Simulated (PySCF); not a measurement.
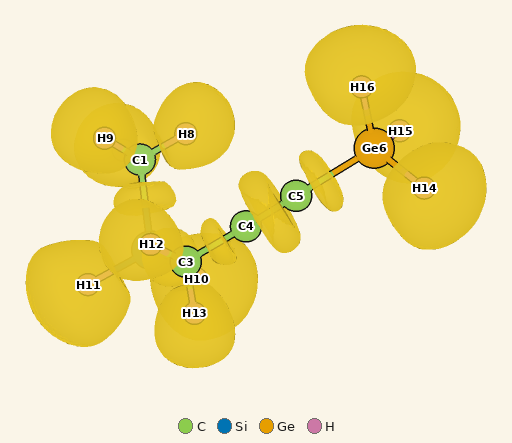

Figure. C₄H₁₀GeSi (SMILES C[SiH2]CC#[C][GeH3]). Isosurface of the electron localisation function at 0.8 (yellow), seen at a tilt. Core shells and regions of very low density are left out.

Geometry: GFN2-xTB.

Computed with PBE0/def2-SVPD, SCF density, gas phase (PySCF).

Input

```
{"job": {"kind": "uv", "xc": "PBE0", "basis": "def2-SVPD", "nstates": 8, "ntriplets": 3}, "charge": 0, "multiplicity": 1}
C     -2.169438     0.660458     0.711350
Si    -1.913521    -0.299518    -0.902425
C     -0.419300    -1.483238    -0.675343
C      0.764690    -0.763182    -0.287841
C      1.736062    -0.127589     0.045611
Ge     3.253951     0.852195     0.569838
H     -2.966027     1.392143     0.615019
H     -1.262370     1.190152     0.991449
H     -2.429706    -0.002351     1.532609
H     -1.628771     0.613658    -2.014743
H     -3.083390    -1.131727    -1.218141
H     -0.644283    -2.229508     0.090162
H     -0.223262    -2.018630    -1.606168
H      4.456044     0.373769    -0.174917
H      3.038884     2.301636     0.276090
H      3.482837     0.680676     2.036040
```

Command:

```sh
OMP_NUM_THREADS=1 python probes_run.py task.json out
```

### What do the ELF domains correspond to?

The surface consists of two regions between bonded C–C atoms (shared pairs), two regions between bonded C–Si atoms (shared pairs), ten regions around hydrogen nuclei and one lobe of the valence shell of C pointing towards Ge (polar bonds).

Values along some short contacts:
C–C (1.21 Å): the ELF peaks at about 0.85 between the atoms: a multiple bond. C–Ge (1.88 Å): the ELF peaks at about 0.95 in the valence shell of C, 0.7 Å from its nucleus, and is about 0.60 at the midpoint.

Time and hardware: the TDDFT PBE0/def2-SVPD run behind this (16 atoms in its input) took 93 s of wall time on one thread of Arm Neoverse N1, with a peak memory of 0.86 GiB. The host was shared with other jobs.
